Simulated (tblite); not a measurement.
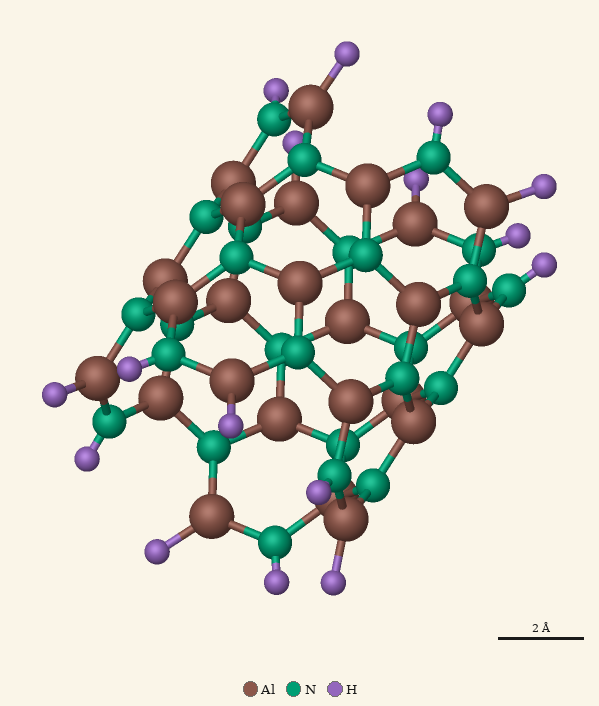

*The starting structure (ball-and-stick view, seen at a tilt). Sticks mark near contacts.*

Geometry relaxation, with input and output: Al25N25H16

Al25N25H16 ((4,4) AlN nanotube piece), computed with GFN2-xTB geometry optimisation, gas phase (tblite 0.8.0).

### Input file
```
{"job": {"kind": "relax", "xc": "GFN2-xTB", "basis": "xTB"}, "charge": 0, "multiplicity": 1}
Al     3.353000    -0.025400    -5.254900
N      2.883400     1.701200    -5.260200
Al     2.344500     2.409600    -3.690500
N      0.794600     3.307700    -3.697700
N     -1.819300     2.958000    -2.126300
Al    -2.534900     2.411400    -3.694100
N     -3.423000     0.869600    -3.694800
N     -3.075600    -1.743000    -2.128200
Al    -2.528900    -2.461100    -3.691900
N     -0.990400    -3.351200    -3.689900
N      1.623800    -3.007600    -2.131800
Al     2.336800    -2.461000    -3.691500
N      3.227300    -0.914300    -3.686500
Al     3.350300    -0.024200    -2.132400
N      2.884400     1.703700    -2.129500
Al     2.337400     2.412500    -0.561600
N      0.795700     3.305200    -0.567000
Al    -0.097300     3.417300    -2.130700
N     -1.818900     2.961000     0.996400
Al    -2.528800     2.412800    -0.565200
N     -3.425400     0.871700    -0.566400
Al    -3.541300    -0.022100    -2.129900
N     -3.075600    -1.741100     1.000500
Al    -2.535800    -2.463300    -0.569400
N     -0.987100    -3.347800    -0.567000
Al    -0.102300    -3.468700    -2.127200
N      1.626600    -3.004100     0.993200
Al     2.338700    -2.458400    -0.566700
N      3.231300    -0.914600    -0.569900
Al     3.349200    -0.023200     0.997300
N      2.890200     1.699200     0.992800
Al     2.337400     2.413200     2.555900
N      0.794300     3.303400     2.553800
Al    -0.094100     3.419400     0.997600
N     -1.817100     2.961000     4.114100
Al    -2.531100     2.414100     2.552800
N     -3.423900     0.868000     2.551600
Al    -3.539500    -0.021100     0.991300
N     -3.077900    -1.749600     4.117300
Al    -2.536400    -2.455600     2.556900
N     -0.987700    -3.352700     2.559500
Al    -0.090300    -3.473400     0.997600
N      1.630800    -3.005400     4.113800
Al     2.341900    -2.459500     2.553900
N      3.227000    -0.913300     2.558100
Al     3.346200    -0.022000     4.114000
N      2.889000     1.698700     4.116800
Al    -0.096500     3.423300     4.119700
Al    -3.538800    -0.023200     4.117600
Al    -0.094300    -3.467100     4.119400
H      3.827600    -0.729800    -6.535600
H      2.938200     2.270900    -6.121600
H      0.422900     3.738500    -4.559500
H     -2.380500     3.244300    -4.979900
H     -3.857900     0.495000    -4.558100
H     -3.366100    -2.301500    -4.976300
H     -0.609000    -3.791700    -4.561500
H      2.187500    -3.285400    -4.977600
H     -2.389200     3.003500     4.989500
H     -3.124900    -2.314700     4.984500
H      2.193200    -3.050400     4.987000
H      3.832400    -0.722800     5.400900
H      2.933300     2.270300     4.986300
H      0.602600     3.904600     5.403900
H     -4.015200     0.678700     5.404800
H     -0.800000    -3.946500     5.404100
```

The first line tells a small driver script what to run in tblite; the rest is the geometry in Å.

Command:
```bash
OMP_NUM_THREADS=8 python <driver script> task.json out
```

### What the program printed
```
step      E/eV     max force
  0   -2987.53271    1.576
  1   -2987.99154    0.829
  2   -2988.43283    0.910
  3   -2988.87073    0.693
  4   -2989.03121    0.445
  5   -2989.08055    0.163
  6   -2989.09187    0.121
  7   -2989.09891    0.129
  8   -2989.11246    0.147
  9   -2989.12394    0.146
 10   -2989.13451    0.142
 11   -2989.14425    0.128
 12   -2989.15529    0.146
 13   -2989.16553    0.148
 14   -2989.17457    0.127
 15   -2989.18419    0.126
 16   -2989.19800    0.167
 17   -2989.21855    0.260
 18   -2989.24348    0.316
 19   -2989.26648    0.284
 20   -2989.28704    0.221
 21   -2989.30445    0.159
 22   -2989.32097    0.197
 23   -2989.34295    0.284
 24   -2989.37330    0.441
 25   -2989.41844    0.526
 26   -2989.47628    0.431
 27   -2989.53456    0.320
 28   -2989.57670    0.266
 29   -2989.60826    0.246
 30   -2989.64427    0.364
 31   -2989.68275    0.518
 32   -2989.73326    0.412
 33   -2989.79293    0.316
 34   -2989.81410    0.263
 35   -2989.84763    0.250
 36   -2989.86666    0.195
 37   -2989.88688    0.211
 38   -2989.90939    0.236
 39   -2989.94231    0.361
 40   -2989.98782    0.503
 41   -2990.04242    0.517
 42   -2990.09907    0.333
 43   -2990.14640    0.348
 44   -2990.20272    0.610
 45   -2990.27277    0.735
 46   -2990.37289    0.543
 47   -2990.45932    0.701
 48   -2990.56635    0.632
 49   -2990.64432    0.549
 50   -2990.69013    0.724
 51   -2990.79743    0.693
 52   -2990.88412    0.524
 53   -2990.98727    0.519
 54   -2991.04758    0.521
 55   -2991.13836    0.482
 56   -2991.22194    0.426
 57   -2991.30115    0.470
 58   -2991.36085    0.419
 59   -2991.41297    0.515
 60   -2991.46500    0.397
 61   -2991.51042    0.348
 62   -2991.55414    0.352
 63   -2991.62138    0.497
 64   -2991.70710    0.575
 65   -2991.80773    0.632
 66   -2991.90616    0.476
 67   -2992.01273    0.760
 68   -2991.98135    1.173
 69   -2992.18011    0.528
 70   -2992.26431    0.631
 71   -2992.40142    0.583
 72   -2992.45983    0.390
 73   -2992.51067    0.404
 74   -2992.55607    0.517
 75   -2992.60013    0.438
 76   -2992.64546    0.320
 77   -2992.68288    0.249
 78   -2992.71368    0.275
 79   -2992.74105    0.316
 80   -2992.76900    0.280
 81   -2992.79304    0.218
 82   -2992.81328    0.227
 83   -2992.83169    0.229
 84   -2992.84929    0.235
 85   -2992.86639    0.224
 86   -2992.88034    0.160
 87   -2992.89234    0.193
 88   -2992.90483    0.214
 89   -2992.92098    0.205
 90   -2992.94140    0.243
 91   -2992.96513    0.219
 92   -2992.99025    0.236
 93   -2993.01761    0.250
 94   -2993.04727    0.257
 95   -2993.07956    0.304
 96   -2993.11347    0.340
 97   -2993.15216    0.345
 98   -2993.19484    0.408
 99   -2993.25645    0.368
100   -2993.34149    0.503
101   -2993.46879    0.825
102   -2993.63316    1.055
103   -2993.79028    1.495
104   -2994.10911    1.292
105   -2994.42897    0.846
106   -2994.83374    0.757
107   -2995.03254    1.907
108   -2995.35896    0.693
109   -2995.56868    0.674
110   -2995.94232    0.952
111   -2996.11217    0.749
112   -2996.38297    0.615
113   -2996.56591    0.682
114   -2996.72292    0.597
115   -2996.88162    0.608
116   -2997.04249    0.656
117   -2997.18417    0.619
118   -2997.30651    0.655
119   -2997.42226    0.678
120   -2997.53896    0.482
121   -2997.64901    0.647
122   -2997.72643    0.459
123   -2997.80731    0.387
124   -2997.87109    0.405
125   -2997.92866    0.335
126   -2997.97670    0.333
127   -2998.02054    0.306
128   -2998.06521    0.348
129   -2998.11148    0.326
130   -2998.15162    0.349
131   -2998.18633    0.326
132   -2998.22065    0.327
133   -2998.26111    0.242
134   -2998.28594    0.219
135   -2998.31121    0.216
136   -2998.33349    0.202
137   -2998.35457    0.187
138   -2998.37127    0.191
139   -2998.38526    0.170
140   -2998.39866    0.164
141   -2998.41180    0.159
142   -2998.42465    0.145
143   -2998.43597    0.153
144   -2998.44497    0.142
145   -2998.45185    0.101
146   -2998.45731    0.109
147   -2998.46211    0.117
148   -2998.46656    0.121
149   -2998.47072    0.140
150   -2998.47462    0.122
151   -2998.47793    0.088
152   -2998.48041    0.079
153   -2998.48221    0.065
154   -2998.48366    0.057
155   -2998.48502    0.053
156   -2998.48632    0.047
157   -2998.48750    0.051
158   -2998.48865    0.052
159   -2998.48987    0.057
160   -2998.49123    0.055
161   -2998.49260    0.050
162   -2998.49387    0.050
163   -2998.49505    0.060
164   -2998.49626    0.059
165   -2998.49748    0.048
166   -2998.49863    0.050
167   -2998.49968    0.052
168   -2998.50069    0.048
169   -2998.50172    0.048
170   -2998.50268    0.039
171   -2998.50358    0.051
172   -2998.50450    0.061
173   -2998.50557    0.060
174   -2998.50676    0.059
175   -2998.50794    0.055
176   -2998.50905    0.052
177   -2998.51015    0.061
178   -2998.51130    0.061
179   -2998.51251    0.054
180   -2998.51379    0.057
181   -2998.51524    0.061
182   -2998.51688    0.059
183   -2998.51864    0.061
184   -2998.52042    0.062
185   -2998.52229    0.064
186   -2998.52438    0.073
187   -2998.52669    0.080
188   -2998.52893    0.070
189   -2998.53098    0.070
190   -2998.53306    0.071
191   -2998.53532    0.084
192   -2998.53776    0.091
193   -2998.54016    0.088
194   -2998.54329    0.098
195   -2998.54779    0.109
196   -2998.55287    0.126
197   -2998.55905    0.141
198   -2998.56511    0.125
199   -2998.56817    0.142
200   -2998.57224    0.147
201   -2998.57862    0.095
202   -2998.58283    0.074
203   -2998.59380    0.155
204   -2998.59807    0.156
205   -2998.60388    0.133
206   -2998.60914    0.103
207   -2998.61358    0.092
208   -2998.61815    0.108
209   -2998.62287    0.090
210   -2998.62670    0.084
211   -2998.62962    0.070
212   -2998.63273    0.089
213   -2998.63675    0.109
214   -2998.64136    0.121
215   -2998.64578    0.107
216   -2998.65006    0.136
217   -2998.65434    0.145
218   -2998.65888    0.104
219   -2998.66360    0.092
220   -2998.66858    0.101
221   -2998.67267    0.127
222   -2998.67724    0.112
223   -2998.68204    0.105
224   -2998.68686    0.121
225   -2998.69125    0.114
226   -2998.69596    0.099
227   -2998.70127    0.131
228   -2998.70833    0.151
229   -2998.71622    0.184
230   -2998.72582    0.227
231   -2998.73805    0.331
232   -2998.76294    0.521
233   -2998.77248    0.508
234   -2998.80647    0.598
235   -2998.86288    0.710
236   -2998.95363    0.532
237   -2998.88332    2.245
238   -2999.06415    0.570
239   -2999.10893    0.421
240   -2999.19818    0.433
241   -2999.23935    0.378
242   -2999.28586    0.323
243   -2999.32287    0.321
244   -2999.37068    0.437
245   -2999.41323    0.354
246   -2999.45823    0.295
247   -2999.51628    0.310
248   -2999.54260    0.278
249   -2999.57452    0.277
250   -2999.60647    0.222
251   -2999.62791    0.208
252   -2999.66038    0.240
253   -2999.68977    0.237
254   -2999.71836    0.251
255   -2999.74435    0.296
256   -2999.77097    0.216
257   -2999.79816    0.228
258   -2999.82070    0.190
259   -2999.84018    0.217
260   -2999.85846    0.192
261   -2999.87399    0.179
262   -2999.88739    0.159
263   -2999.89971    0.154
264   -2999.91168    0.171
265   -2999.92303    0.164
266   -2999.93318    0.164
267   -2999.94163    0.128
268   -2999.94830    0.119
269   -2999.95359    0.100
270   -2999.95826    0.113
271   -2999.96327    0.128
272   -2999.96903    0.118
273   -2999.97423    0.123
274   -2999.97813    0.096
275   -2999.98121    0.084
276   -2999.98411    0.082
277   -2999.98710    0.084
278   -2999.99005    0.075
279   -2999.99282    0.082
280   -2999.99564    0.099
281   -2999.99863    0.083
282   -3000.00155    0.075
283   -3000.00409    0.069
284   -3000.00615    0.077
285   -3000.00790    0.058
286   -3000.00957    0.061
287   -3000.01130    0.061
288   -3000.01307    0.074
289   -3000.01489    0.083
290   -3000.01673    0.064
291   -3000.01850    0.058
292   -3000.02014    0.055
293   -3000.02155    0.054
294   -3000.02271    0.054
295   -3000.02363    0.044
296   -3000.02441    0.039
297   -3000.02513    0.037
298   -3000.02581    0.034
299   -3000.02643    0.031
300   -3000.02698    0.031
301   -3000.02749    0.031
302   -3000.02798    0.034
303   -3000.02845    0.037
304   -3000.02894    0.034
305   -3000.02946    0.034
306   -3000.03002    0.039
307   -3000.03053    0.040
308   -3000.03094    0.033
309   -3000.03127    0.026
310   -3000.03158    0.026
311   -3000.03189    0.026
312   -3000.03221    0.025
313   -3000.03251    0.023
314   -3000.03280    0.024
315   -3000.03309    0.022
316   -3000.03339    0.028
317   -3000.03369    0.030
318   -3000.03398    0.025
319   -3000.03429    0.026
320   -3000.03461    0.030
321   -3000.03493    0.030
322   -3000.03526    0.026
323   -3000.03564    0.029
324   -3000.03614    0.037
325   -3000.03686    0.051
326   -3000.03792    0.056
327   -3000.03962    0.064
328   -3000.04305    0.165
329   -3000.04611    0.402
330   -3000.05781    0.358
331   -3000.09249    0.528
332   -3000.05002    1.160
333   -3000.08356    1.552
334   -3000.17351    0.491
335   -3000.22606    0.420
336   -3000.25845    1.034
337   -3000.32655    0.437
338   -3000.38651    0.404
339   -3000.51489    0.589
340   -3000.56952    0.511
341   -3000.69579    0.382
342   -3000.74235    0.375
343   -3000.79667    0.323
344   -3000.84021    0.283
345   -3000.86832    0.237
346   -3000.88969    0.269
347   -3000.90533    0.212
348   -3000.92107    0.178
349   -3000.93996    0.214
350   -3000.95236    0.198
351   -3000.96718    0.168
352   -3000.97854    0.171
353   -3000.98808    0.160
354   -3000.99589    0.126
355   -3001.00307    0.122
356   -3001.00948    0.092
357   -3001.01504    0.135
358   -3001.02008    0.134
359   -3001.02478    0.110
360   -3001.02940    0.096
361   -3001.03375    0.092
362   -3001.03779    0.093
363   -3001.04153    0.092
364   -3001.04530    0.087
365   -3001.04941    0.104
366   -3001.05398    0.092
367   -3001.05870    0.098
368   -3001.06343    0.118
369   -3001.06819    0.142
370   -3001.07391    0.155
371   -3001.08112    0.194
372   -3001.09069    0.157
373   -3001.10125    0.189
374   -3001.11413    0.240
375   -3001.12322    0.267
376   -3001.13852    0.162
377   -3001.15440    0.180
378   -3001.16884    0.192
379   -3001.17807    0.161
380   -3001.18669    0.133
381   -3001.19325    0.170
382   -3001.19911    0.189
383   -3001.20528    0.134
384   -3001.21155    0.108
385   -3001.21814    0.133
386   -3001.22288    0.140
387   -3001.22753    0.084
388   -3001.23054    0.068
389   -3001.23278    0.064
390   -3001.23449    0.068
391   -3001.23610    0.068
392   -3001.23776    0.062
393   -3001.23945    0.084
394   -3001.24098    0.081
395   -3001.24228    0.052
396   -3001.24345    0.055
397   -3001.24461    0.055
398   -3001.24576    0.047
399   -3001.24674    0.043
400   -3001.24758    0.043
401   -3001.24838    0.041
402   -3001.24916    0.037
403   -3001.24988    0.041
404   -3001.25051    0.042
405   -3001.25106    0.033
406   -3001.25159    0.030
407   -3001.25211    0.031
408   -3001.25268    0.037
409   -3001.25331    0.040
410   -3001.25398    0.037
411   -3001.25469    0.040
412   -3001.25546    0.046
413   -3001.25645    0.055
414   -3001.25808    0.079
415   -3001.26134    0.137
416   -3001.26363    0.166
417   -3001.26930    0.117
418   -3001.27534    0.114
419   -3001.28043    0.113
420   -3001.28467    0.102
421   -3001.28883    0.119
422   -3001.29221    0.115
423   -3001.29555    0.081
424   -3001.29886    0.066
425   -3001.30135    0.071
426   -3001.30389    0.072
427   -3001.30556    0.060
428   -3001.30713    0.055
429   -3001.30876    0.067
430   -3001.31043    0.061
431   -3001.31194    0.052
432   -3001.31330    0.050
433   -3001.31457    0.051
434   -3001.31574    0.050
435   -3001.31679    0.051
436   -3001.31783    0.052
437   -3001.31900    0.052
438   -3001.32036    0.054
439   -3001.32182    0.057
440   -3001.32326    0.064
441   -3001.32469    0.067
442   -3001.32620    0.076
443   -3001.32794    0.075
444   -3001.32994    0.096
445   -3001.33225    0.076
446   -3001.33431    0.200
447   -3001.33690    0.122
448   -3001.33946    0.089
449   -3001.34325    0.174
450   -3001.34527    0.082
451   -3001.34879    0.163
452   -3001.35239    0.090
453   -3001.35587    0.163
454   -3001.36017    0.114
455   -3001.36290    0.302
456   -3001.36746    0.127
457   -3001.37131    0.098
458   -3001.37523    0.105
459   -3001.37961    0.144
460   -3001.38315    0.091
461   -3001.38596    0.280
462   -3001.38976    0.101
463   -3001.39296    0.083
464   -3001.39906    0.161
465   -3001.40178    0.121
466   -3001.40888    0.250
467   -3001.41428    0.120
468   -3001.41911    0.277
469   -3001.42468    0.107
470   -3001.43017    0.079
471   -3001.43373    0.086
472   -3001.43717    0.088
473   -3001.43947    0.073
474   -3001.44178    0.089
475   -3001.44447    0.072
476   -3001.44747    0.081
477   -3001.45023    0.071
478   -3001.45268    0.054
479   -3001.45483    0.053
480   -3001.45641    0.052
481   -3001.45770    0.051
482   -3001.45881    0.051
483   -3001.45981    0.047
484   -3001.46070    0.051
485   -3001.46152    0.049
486   -3001.46230    0.038
487   -3001.46303    0.041
488   -3001.46368    0.043
489   -3001.46425    0.036
490   -3001.46475    0.034
491   -3001.46518    0.028
492   -3001.46556    0.029
493   -3001.46592    0.028
494   -3001.46629    0.027
495   -3001.46666    0.026
496   -3001.46699    0.026
497   -3001.46727    0.025
498   -3001.46751    0.022
499   -3001.46770    0.019
```

### Results in brief

```json
{"quantity": "outcome", "value": "converged"}
{"quantity": "total energy", "value": "−3001.4677 eV"}
{"quantity": "HOMO", "value": "−9.55 eV"}
{"quantity": "LUMO", "value": "−8.06 eV"}
{"quantity": "point group", "value": "C1"}
{"quantity": "dipole moment", "value": "6.05 D"}
{"quantity": "hardware", "value": "8 CPU threads, shared host"}
{"quantity": "wall time", "value": "6.2 min (CPU time 7.2 min)"}
{"quantity": "peak memory", "value": "0.15 GiB"}
```

The bonding changed during the run.

Hardware: 8 threads of Intel Xeon 6975P-C. The machine was shared with other jobs.
